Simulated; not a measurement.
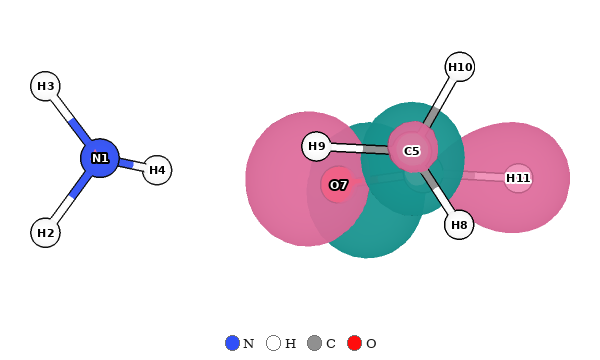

NH$_{3}$···C$_{2}$H$_{4}$O (SMILES N.CC=O). The HOMO−1 at ±0.2 Å⁻³ᐟ² (teal and pink are the two phases), seen from one side.

Geometry: PBE0-D4/def2-TZVP.

All numbers below come from an electronic-structure code, RKS PBE0-D4/def2-TZVPPD.

```yaml
atoms:
  - { symbol: N, position_ang: [0.2172, -0.2913, -2.1457] }
  - { symbol: H, position_ang: [0.1782, 0.4411, -2.8438] }
  - { symbol: H, position_ang: [0.1016, -1.1704, -2.6349] }
  - { symbol: H, position_ang: [-0.5894, -0.1742, -1.5385] }
  - { symbol: C, position_ang: [0.6574, 0.1352, 1.2491] }
  - { symbol: C, position_ang: [-0.8281, 0.2110, 1.3495] }
  - { symbol: O, position_ang: [-1.5917, 0.1264, 0.4229] }
  - { symbol: H, position_ang: [1.0869, 1.0570, 1.6559] }
  - { symbol: H, position_ang: [0.9810, -0.0168, 0.2186] }
  - { symbol: H, position_ang: [1.0157, -0.6768, 1.8907] }
  - { symbol: H, position_ang: [-1.2287, 0.3587, 2.3762] }
```

> Describe this orbital and give its energy.

By Hirshfeld shares it lies mainly on O7 (about 60 %), C6 (about 15 %), C5 (about 10 %) and H11 (about 10 %). Its energy is −7.60 eV.

Cost: the PBE0-D4/def2-TZVPPD run behind this (11 atoms in its input) needed 2.7 s on 4 threads of Arm Neoverse V1. Command: `dft run in.yaml --threads 4 --pin off --events-out ev --progress --plain --max-ram 9574MiB`. The host was shared, and the program was a development build.
